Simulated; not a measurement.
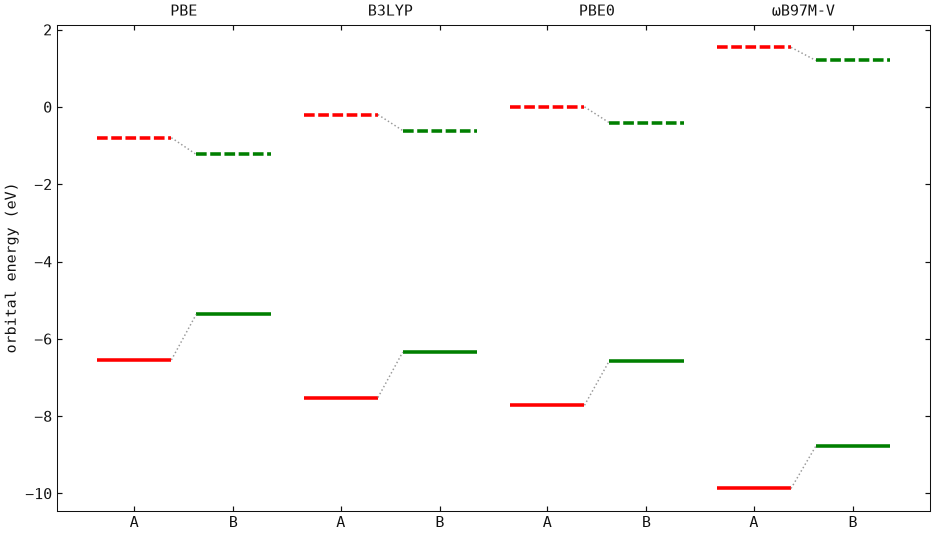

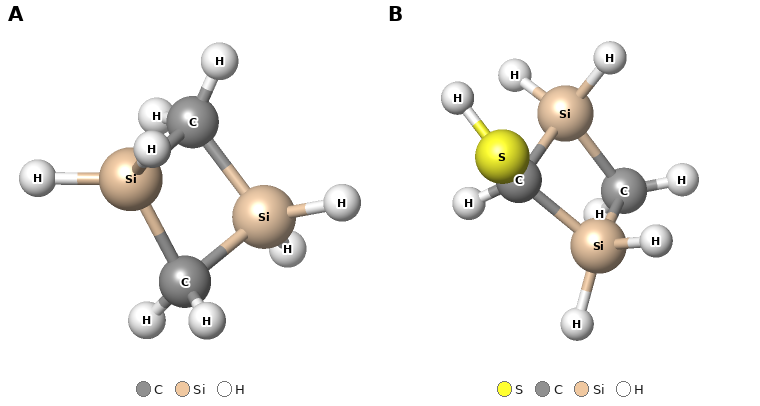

One change: A, C₂H₈Si₂ (SMILES C1[SiH2]C[SiH2]1), becomes B, C₂H₈SSi₂ (SMILES SC1[SiH2]C[SiH2]1). H on C is replaced by SH. HOMO (solid) and LUMO (dashed) computed in def2-TZVPP at PBE0-D4/def2-TZVP geometries, both minima by their frequencies, gas phase. Empty levels above zero depend strongly on the basis.

> What does the change do to HOMO and LUMO?

PBE: the HOMO rises by 1.18 eV, the LUMO falls by 0.43 eV, and the separation goes from 5.75 to 4.14 eV. B3LYP: the HOMO rises by 1.18 eV, the LUMO falls by 0.41 eV, and the separation goes from 7.32 to 5.73 eV. PBE0: the HOMO rises by 1.15 eV, the LUMO falls by 0.41 eV, and the separation goes from 7.72 to 6.16 eV. ωB97M-V: the HOMO rises by 1.09 eV, the LUMO falls by 0.34 eV, and the separation goes from 11.42 to 9.98 eV.

> Do the functionals agree on the effect?

They agree on the direction for both levels; the HOMO shift lies between 1.09 and 1.18 eV and the LUMO shift between −0.43 and −0.34 eV, while the separations themselves differ by up to 5.8 eV between functionals.

Known limits of this run: one conformer of each flexible molecule.
